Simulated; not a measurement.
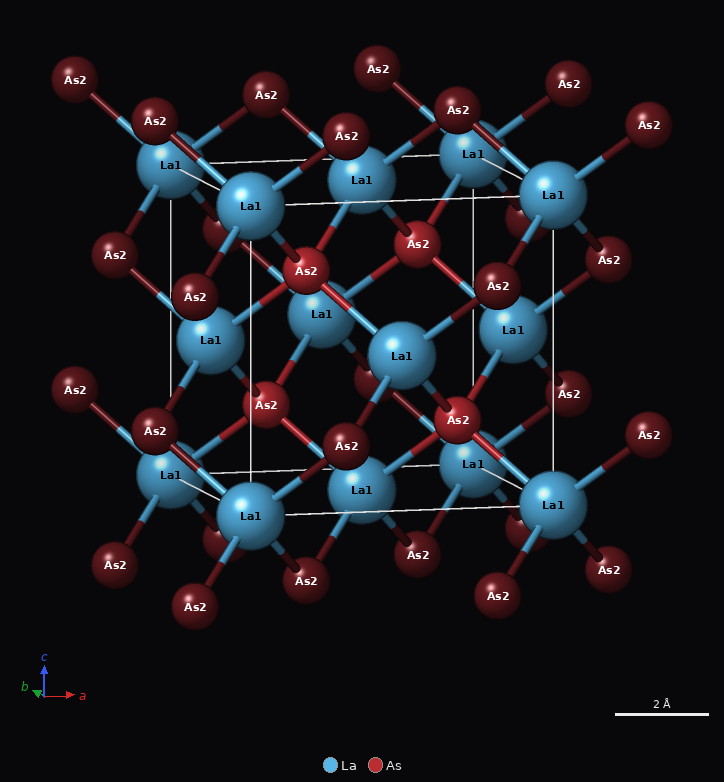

Figure 1. The structure as given in the input (ball-and-stick view of the cell 4 times as large as that of the calculation, set on its symmetry axes, seen slightly off an axis; neighbours outside the cell are drawn fainter; atoms are numbered from 1 in the order of the input). Near neighbours in the crystal (not all of them lie inside the picture): La has 4 As at 2.94 Å; As has 4 La at 2.94 Å.

## LaAs: single-point calculation (part 1 of 2)

The run: single-point calculation of LaAs (F-43m, 2 atoms in the cell). Method and program: DFT, HSE06, plane waves, PAW, no spin polarisation (unnamed code).

The structure was built on a prototype by a generator. The geometry comes from this level: r2SCAN. Figures and captions count atoms from 1; the log counts them from 0 in places.

### Input
```yaml
crystal:
  lattice:
    - [0.0, 3.4001315601, 3.4001315601]
    - [3.4001315601, 0.0, 3.4001315601]
    - [3.4001315601, 3.4001315601, 0.0]
  atoms:
    - { symbol: La, position: [0.0, 0.0, 0.0] }
    - { symbol: As, position: [0.25, 0.25, 0.25] }
kpoints:
  mp_grid: { grid: [4, 4, 4] }
hamiltonian:
  xc: hse06
scf:
  occupations: { method: fixed }
  n_extra_bands: 4
output:
  forces: true
  stress: true
  eigenvalues: true
  write_density: true
  write_potential: true
  elf: true
  volumetric_format: npy
```

Command:
```bash
dft run input.yaml --threads 4 --pin off --max-ram 3686MiB --backend cpu --events-out ev --progress --plain --runs-dir out
```

### Output
```
Warning: output.stress: scf.convergence.dr2_threshold = 1e-7 eV (the SCF's general default) is looser than the 2e-10 eV advised for a printed stress (1e-10 eV for each atom of the cell: 2). What an SCF threshold leaves in a stress goes as its square root, and in the free energy as the threshold itself, and one threshold admits the most on a small cell: of the crystals measured, under no hybrid functional and no lock of the moments, on runs that ended without the residual-converged pass, on stresses that held no estimate of that error, the worst erred by over 100 MPa in a component at 1e-7 eV an atom and by under 5 at 1e-10. Set scf.convergence.dr2_threshold to 2e-10 eV or tighter. The threshold is an SCF's pass mark: one that does not reach it within its budget of iterations ends unconverged, or closes short of it on a stop that the run arms, and scf.convergence.dr2_threshold's page says what that costs each kind of run
Warning: output.stress: scf.exx.energy_threshold = 1e-6 eV is looser than the 2e-8 eV advised for a stress under a hybrid functional (1e-8 eV for each atom of the cell: 2). Every SCF of the exchange loop can meet its threshold on dr2 while the loop round them stops early: no threshold on dr2 bounds what that leaves in the stress. Set scf.exx.energy_threshold to 2e-8 eV or tighter. The threshold is the loop's pass mark: a loop that does not reach it within its budget of cycles ends unconverged, and scf.exx.energy_threshold's page has the law
scf.n_extra_bands = 4 over 13 filled bands (N_el = 26.0): the run solves 17 bands
Engine: dft, x86_64-unknown-linux-gnu
Pseudopotentials: kind: paw
Pseudopotential: La, paw, valence charge 11, recommended cutoff 420 eV (normal), La.paw
Pseudopotential: As, paw, valence charge 15, recommended cutoff 420 eV (normal), As.paw
Functional definition: HSE06
  parameter a = 0.25
  parameter omega = 0.11/bohr
  exchange = pbe_x - a*pbe_x_sr(omega) + a*exact_x_sr(omega)
  correlation = pbe_c
davidson cushion auto → on  (no smearing: the cushion is to keep the highest requested band from converging to the state above it; pin scf.eigensolver.cushion to override)
Crystal: 2 atoms, lattice volume = 78.617 Å³
Basis set: ecut = 420 eV, 1471 PW (Γ), exchange–correlation on 72×72×72 points (8 copies of the dense FFT grid, shifted against one another)
Bands: 17, of which v1, the nominal top of the filled ones, is band 13 counted from 1 (12 counted from 0)
Symmetry: 24 space group operations
Space group: F-43m (ITA 216), of the structure as read, at distance tolerance 4.3e-5 Å
k-points: 8 of 64 (time reversal used)
Non-local potential: La, projectors of the file, l = 0: 3, l = 1: 2, l = 2: 2, l = 3: 3
Non-local potential: As, projectors of the file, l = 0: 2, l = 1: 2, l = 2: 3, l = 3: 1
PAW form: soft (Blöchl's): semilocal exchange-correlation on the pseudo side does not see the compensation charge
PAW frozen core: La, regenerated for the run's functional, and the local potential with it (the file was generated under x = pbe(κ = 0.804, μ = 0.2195149727645171), c = pbe(β = 0.06672455060314922))
PAW frozen core: As, regenerated for the run's functional, and the local potential with it (the file was generated under x = pbe(κ = 0.804, μ = 0.2195149727645171), c = pbe(β = 0.06672455060314922))
PAW one-centre angular grid: La, 590 points (default); XC on 64 Gauss nodes
PAW one-centre angular grid: As, 590 points (default); XC on 64 Gauss nodes
Initial density: superposition of atomic densities (neutral atoms: chi_scale 0, normalization atom), corrected by the library's trained network
Initial wavefunctions: pseudopotential atomic-orbital guess
Functional: x = pbe(κ = 0.804, μ = 0.2195149727645171), c = pbe(β = 0.06672455060314922), warm-up for x = pbe(κ = 0.804, μ = 0.2195149727645171) + 0.25 (exact − pbe) at short range (hse, ω = 0.20786987370883472 Å⁻¹), c = pbe(β = 0.06672455060314922); HSE06 as pw.x's `hse` composes it (authors' and Libxc's form: `xc: wpbeh`)
SCF iter   1: F=—  HF=-11108.395877 eV  |F-HF|=—  |Δ(HF+E_count)|=         —  Δρ=1.99e-3  dr2=2.78e-3  ethr=1.77e-3  ⟨swp⟩=6.2  Hψ=645  notcnv=0
preconditioner: auto → none  [insulator: Δε(μ)=1.427 eV  Ē_g=10.766 eV  n_scr=14 (ndim 8)  ℏωp=15.7 eV  f_vac=0.061]
SCF iter   2: F=—  HF=-11108.397511 eV  |F-HF|=—  |Δ(HF+E_count)|=   1.63e-3  Δρ=8.10e-4  dr2=4.65e-4  ethr=1.07e-5  ⟨swp⟩=7.4  Hψ=563  notcnv=0
SCF iter   3: F=-11108.397938 eV  HF=-11108.397820 eV  |F-HF|=1.18e-4  |Δ(HF+E_count)|=   3.09e-4  Δρ=4.21e-4  dr2=1.26e-4  ethr=1.79e-6  ⟨swp⟩=6.8  Hψ=464  notcnv=0
SCF 1 stopped early in 3 iterations: F = -11108.397938 eV  dr2 = 1.26e-4
  greatest PAW one-centre occupation: 0.999 electrons in one spin orbital (limit 2), on the As atom at site 1 (counted from 0), in its partial waves of l = 2
Initial density: handed on by an earlier stage of this run
Initial wavefunctions: those handed on with the density
Functional: x = pbe(κ = 0.804, μ = 0.2195149727645171) + 0.25 (exact − pbe) at short range (hse, ω = 0.20786987370883472 Å⁻¹), c = pbe(β = 0.06672455060314922); HSE06 as pw.x's `hse` composes it (authors' and Libxc's form: `xc: wpbeh`)
Exchange kernel: α = 0.2500, screened, ω = 0.2079 Å⁻¹, Wigner–Seitz truncation, v(0) = 1042.6294 eV·Å³, q-mesh 4×4×4, nearest image of the exchange supercell L = 19.23 Å, pair-density grid 18×18×18, without the augmentation charges, whose exchange is taken in its separable form by FFT convolution over the k-point mesh (sized by the pseudopotential files, 27×27×27 at the most), smooth part of the exact exchange by density-matrix convolution
Frozen-core exchange: fock
SCF iter   1: F=—  HF=-11114.337798 eV  |F-HF|=—  |Δ(HF+E_count)|=         —  Δρ=6.21e-3  dr2=7.25e-2  ethr=4.85e-6  ⟨swp⟩=16.2  Hψ=963  notcnv=1
preconditioner: auto → none  [insulator: Δε(μ)=2.084 eV  Ē_g=7.330 eV  n_scr=14 (ndim 8)  ℏωp=11.8 eV  f_vac=0.062]
SCF iter   2: F=—  HF=-11114.305624 eV  |F-HF|=—  |Δ(HF+E_count)|=   3.22e-2  Δρ=2.67e-3  dr2=6.61e-3  ethr=4.85e-6  ⟨swp⟩=9.1  Hψ=766  notcnv=0  defer=14
SCF iter   3: F=—  HF=-11114.319753 eV  |F-HF|=—  |Δ(HF+E_count)|=   1.41e-2  Δρ=1.60e-3  dr2=1.28e-3  ethr=4.85e-6  ⟨swp⟩=8.1  Hψ=627  notcnv=0  defer=4
SCF iter   4: F=—  HF=-11114.319420 eV  |F-HF|=—  |Δ(HF+E_count)|=   3.33e-4  Δρ=7.61e-4  dr2=2.25e-4  ethr=4.76e-6  ⟨swp⟩=4.9  Hψ=421  notcnv=0  defer=8
iter 5 solved again at ethr=2.72e-8 eV; its pass at ethr=7.15e-7 eV (dr2=7.06e-6 eV) is discarded
SCF iter   5: F=—  HF=-11114.319437 eV  |F-HF|=—  |Δ(HF+E_count)|=   1.66e-5  Δρ=1.06e-4  dr2=1.12e-4  ethr=2.72e-8  ⟨swp⟩=6.2  Hψ=832  notcnv=0  defer=5
eigensolver tolerance schedule calibrated: the retry pair's looser diagonalisation under-reported the residual by θ = 0.31 (0.22/decade); ethr = c·dr2/N_el runs at the constant in force after the calibration composes with the one it found (an armed cap, an earlier calibration), c = 2.1e-2
SCF iter   6: F=—  HF=-11114.320345 eV  |F-HF|=—  |Δ(HF+E_count)|=   9.09e-4  Δρ=2.81e-4  dr2=1.62e-4  ethr=8.23e-9  ⟨swp⟩=10.2  Hψ=829  notcnv=0  defer=20
SCF iter   7: F=-11114.320288 eV  HF=-11114.320289 eV  |F-HF|=8.56e-7  |Δ(HF+E_count)|=   5.68e-5  Δρ=2.20e-5  dr2=2.83e-6  ethr=8.23e-9  ⟨swp⟩=8.0  Hψ=642  notcnv=0  defer=6
SCF 2 stopped early in 7 iterations: F = -11114.320288 eV  dr2 = 2.83e-6
hybrid outer 1: dexx = +1.942e-2 eV, tail = 8.97e-5 eV
Exchange kernel: α = 0.2500, screened, ω = 0.2079 Å⁻¹, Wigner–Seitz truncation, v(0) = 1042.6294 eV·Å³, q-mesh 4×4×4, nearest image of the exchange supercell L = 19.23 Å, pair-density grid 18×18×18, without the augmentation charges, whose exchange is taken in its separable form by FFT convolution over the k-point mesh (sized by the pseudopotential files, 27×27×27 at the most), smooth part of the exact exchange by density-matrix convolution
Frozen-core exchange: fock
SCF iter   1: F=—  HF=-11114.320025 eV  |F-HF|=—  |Δ(HF+E_count)|=         —  Δρ=4.36e-5  dr2=2.61e-6  ethr=1.72e-6  ⟨swp⟩=8.9  Hψ=457  notcnv=0
preconditioner: auto → none  [insulator: Δε(μ)=2.006 eV  Ē_g=6.887 eV  n_scr=14 (ndim 8)  ℏωp=11.8 eV  f_vac=0.069]
SCF iter   2: F=—  HF=-11114.320024 eV  |F-HF|=—  |Δ(HF+E_count)|=   4.39e-7  Δρ=1.70e-5  dr2=4.53e-7  ethr=1.97e-9  ⟨swp⟩=8.1  Hψ=646  notcnv=0  defer=5
SCF iter   3: F=—  HF=-11114.320024 eV  |F-HF|=—  |Δ(HF+E_count)|=   3.95e-8  Δρ=5.72e-6  dr2=2.04e-7  ethr=2.38e-10  ⟨swp⟩=6.1  Hψ=533  notcnv=0  defer=2
SCF iter   4: F=—  HF=-11114.320025 eV  |F-HF|=—  |Δ(HF+E_count)|=   8.68e-7  Δρ=5.86e-6  dr2=4.35e-8  ethr=4.83e-11  ⟨swp⟩=8.5  Hψ=724  notcnv=0  defer=25
SCF iter   5: F=-11114.320025 eV  HF=-11114.320025 eV  |F-HF|=9.93e-10  |Δ(HF+E_count)|=   1.21e-8  Δρ=1.11e-6  dr2=4.80e-9  ethr=2.93e-11  ⟨swp⟩=6.2  Hψ=510  notcnv=0  defer=16
SCF 3 converged in 5 iterations: F = -11114.320025 eV  dr2 = 4.80e-9
  Residual-converged pass: ⟨swp⟩=3.0  Hψ=288  notcnv=0  max |occ|·‖R‖ = 2.4e-6 eV (tolerance 2.4e-6 eV)  dr2=4.78e-9  dr2_onsite=1.86e-10  max |Δocc| = 0.0e0
```

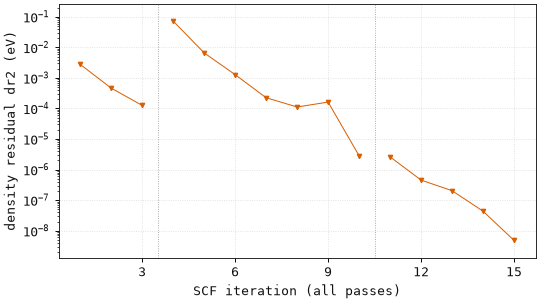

Figure 2. Convergence of the self-consistent field: density residual dr2 against the SCF iteration. The run starts with a semilocal functional; after that each stretch between dotted lines is one SCF of the hybrid functional between two exact rebuilds of the exchange operator by the outer loop. Early passes are stopped at a loose threshold. The passes take 3, 7 and 5 iterations.

```
hybrid outer 2: dexx = +1.087e-6 eV, tail = 3.52e-8 eV, Δε = 6.66e-3 eV (about 2.32e-4 eV left of the loop's levels)
the search or the solves at the SCF's close seem to have found levels that the self-consistency loop had missed (the run counts 2). By its estimate they hold under 1e-12 electrons; where the run keeps them, the occupations were computed again with them
hybrid SCF converged: 2 outer / 12 inner (+3 warm-up), last move |dexx| = 1.09e-6 eV, tail = 3.52e-8 eV
Stability not checked: this state was not tested for a lower state beside it, because the functional holds exact exchange (a hybrid, or Hartree-Fock), whose exchange loop this test does not read (fock_operator; see scf.lower_state_search)
Free energy (F): -11114.320025 eV
Frozen-core exchange: fock
Harris-Foulkes:  -11114.320025 eV  (|F-HF|=9.93e-10)
Internal energy: -11114.320025 eV  (E = F + TS)
E sigma→0 (E₀):  -11114.320025 eV
Fermi energy:    5.781130 eV
```

Run time: the HSE06 single point behind this (2 atoms in its input) took 94 s of wall time on 4 threads (processor not recorded). The unnamed code was a development build.
